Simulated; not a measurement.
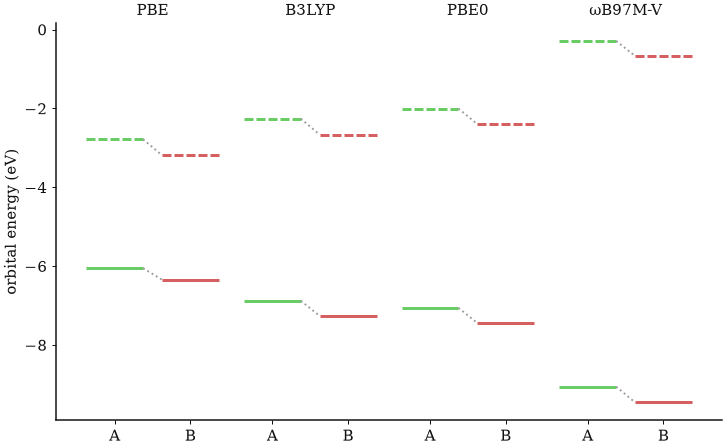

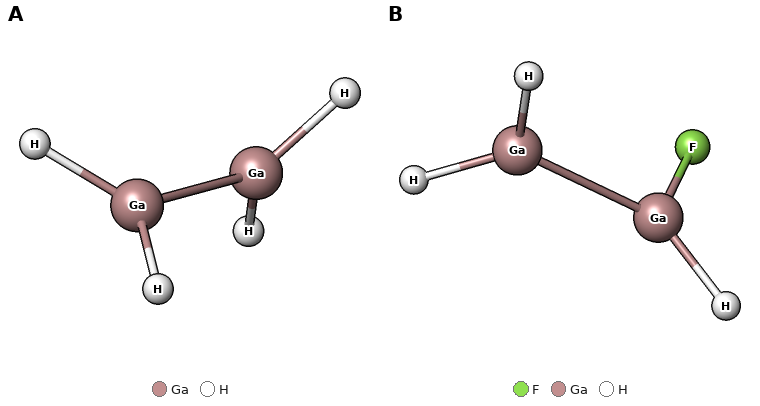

One change: A, Ga₂H₄ (SMILES [GaH2][GaH2]), becomes B, Ga₂H₃F (SMILES [F][GaH][GaH2]). H on Ga is replaced by F. HOMO (solid) and LUMO (dashed) computed in def2-TZVPP at PBE0-D4/def2-TZVP geometries, both minima by their frequencies, gas phase.

**What does the change do to HOMO and LUMO?**

PBE: the HOMO falls by 0.29 eV, the LUMO falls by 0.41 eV, and the separation goes from 3.27 to 3.16 eV. B3LYP: the HOMO falls by 0.39 eV, the LUMO falls by 0.41 eV, and the separation goes from 4.62 to 4.60 eV. PBE0: the HOMO falls by 0.39 eV, the LUMO falls by 0.40 eV, and the separation goes from 5.06 to 5.04 eV. ωB97M-V: the HOMO falls by 0.40 eV, the LUMO falls by 0.38 eV, and the separation goes from 8.77 to 8.79 eV.

**Do the functionals agree on the effect?**

They agree on the direction for both levels; the HOMO shift lies between −0.40 and −0.29 eV and the LUMO shift between −0.41 and −0.38 eV, while the separations themselves differ by up to 5.6 eV between functionals.
